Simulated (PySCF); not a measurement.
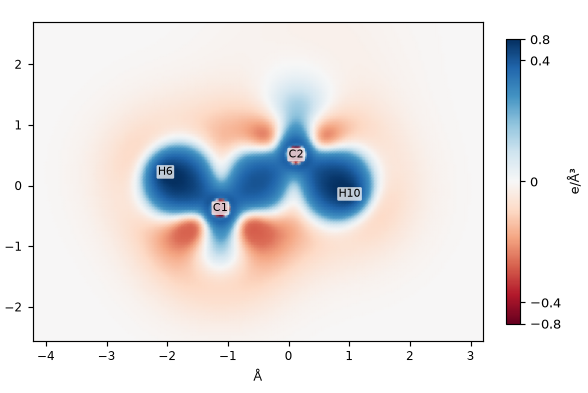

C$_{4}$H$_{10}$Zn, SMILES `CC[Zn]CC`. Deformation density (molecule less spherical, spin-averaged free atoms) in the plane of C1, C2, H6 and H10; colour scale in e/Å³, logarithmic beyond ±0.1; blue: gain, red: loss.

PySCF calculation, ωB97X/def2-SVP, gas phase; geometry: GFN2-xTB. No frequency check shows the geometry to be a minimum. GFN2-xTB bond lengths at metals and heavier atoms can be off by up to 0.1 Å and shapes distorted, which carries into these values.

The calculation's input:

```python
import numpy as np
from pyscf import gto, scf, dft
from pyscf.scf import atom_ks, atom_hf
from scipy.linalg import block_diag

def solve(mol, dm0=None, hcore=None):
    mf = (dft.UKS if mol.spin else dft.RKS)(mol, xc='wb97x')
    mf.grids.level = 3
    mf = mf.density_fit(auxbasis='def2-universal-jkfit')
    mf.conv_tol, mf.max_cycle = 1e-8, 80
    if hcore is not None:
        mf.get_hcore = lambda *args: hcore
    mf.kernel(dm0)
    if not mf.converged:
        mf = mf.newton().run(mf.mo_coeff, mf.mo_occ, max_cycle=30)
    assert mf.converged, 'SCF not converged'
    return mf

mol = gto.M(atom='''
C     -3.00701     0.12786    -0.34875
C     -1.84255    -0.70526     0.18792
Zn     0.01592     0.22167     0.14512
C      2.03753     0.61142    -0.09326
C      2.76662    -0.72875    -0.20197
H     -3.17189     1.01488     0.26007
H     -2.82811     0.44766    -1.37408
H     -3.92966    -0.45745    -0.34026
H     -2.08806    -1.02814     1.20130
H     -1.76540    -1.61652    -0.41119
H      2.46463     1.17643     0.73526
H      2.23381     1.19099    -0.99620
H      2.39749    -1.31555    -1.04346
H      2.64486    -1.32083     0.70500
H      3.83728    -0.57309    -0.35352
''', basis='def2-svp', charge=0, spin=0, verbose=4)
mf = solve(mol)
mf.analyze()
# spherically averaged free atoms, for the promolecule
atm = atom_ks.get_atm_nrks(mol, xc='wb97x')
pro = block_diag(*[(atm[a[0]][2] * atm[a[0]][3]) @ atm[a[0]][2].T for a in mol._atom])
np.savez('result.npz', e=mf.e_tot, c=mf.mo_coeff, occ=mf.mo_occ, eps=mf.mo_energy, pro=pro, dip=mf.dip_moment(verbose=0), s2=mf.spin_square()[0])
```

Run with:

```sh
OMP_NUM_THREADS=1 python input.py
```

The run took 41 s on 1 thread of Arm Neoverse N1, with other jobs on the host, peak memory 0.59 GiB.

Partitions, critical points and surface values were worked out afterwards from this run's density.

How much density has each bond in this plane gained at its critical point, relative to the free atoms?

Answer. C1–H6: +0.68 e/Å³ at the bond critical point (bond length 1.09 Å, Mayer order 1.0). C2–H10: +0.65 e/Å³ at the bond critical point (bond length 1.09 Å, Mayer order 1.0). C1–C2: +0.42 e/Å³ at the bond critical point (bond length 1.53 Å, Mayer order 1.1). In all, 3.2 electrons gather in the regions of gain relative to the promolecule.

Where do the Hirshfeld charges lie?

Answer. The highest Hirshfeld charge is on Zn3 (+0.48 e), the lowest on C4 (−0.22 e).

```csv
atom,charge (e)
C1,−0.14
C2,−0.22
Zn3,+0.48
C4,−0.22
C5,−0.14
H6,+0.03
H7,+0.03
H8,+0.03
H9,+0.01
H10,+0.01
H11,+0.01
H12,+0.01
H13,+0.03
H14,+0.03
H15,+0.03
```
